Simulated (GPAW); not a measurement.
# Charge redistribution in VSe₂

VSe₂, trigonal, space group P3̄m1 (No. 164); a = 3.346 Å and c = 6.816 Å. Plotted is the PBE density from GPAW (a 450 eV cutoff and 7 × 7 × 3 k-points) minus the superposed densities of free spherical atoms, in a plane that holds the shortest Se–V distance. The geometry is the one relaxed with PBE. The run is spin-polarised and started ferromagnetic. Orange marks more electrons than in the free atoms, purple fewer; grey discs hide the 0.65 Å about each nucleus in or near the plane.

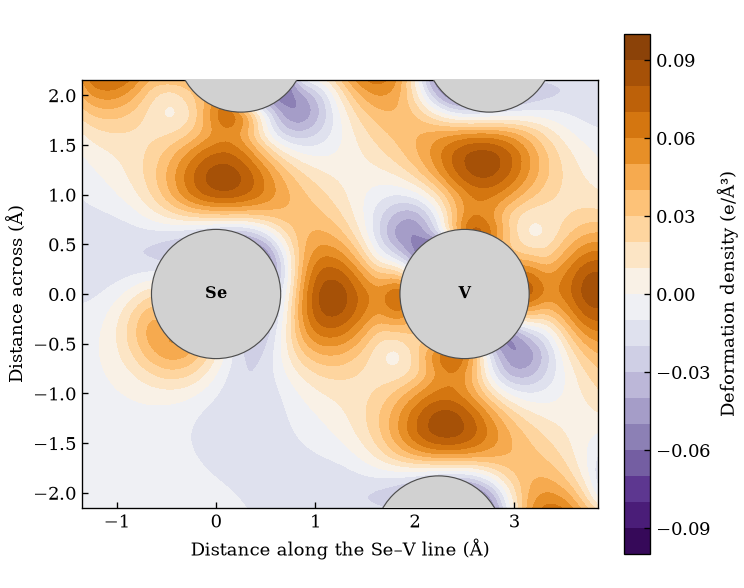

Se and V are 2.50 Å apart, and the deformation density between them is highest about halfway, at 0.091 e/Å³. This pile-up between the nuclei is the sign of a covalent bond.

Unless a measurement is named, the values are calculated.

The run (GPAW, SCF and density, PBE, spin-polarised, VSe2, 3 atoms, k-mesh 7×7×3, cutoff 450 eV) took 10 s on 4 MPI ranks of Arm Neoverse V2, shared host.
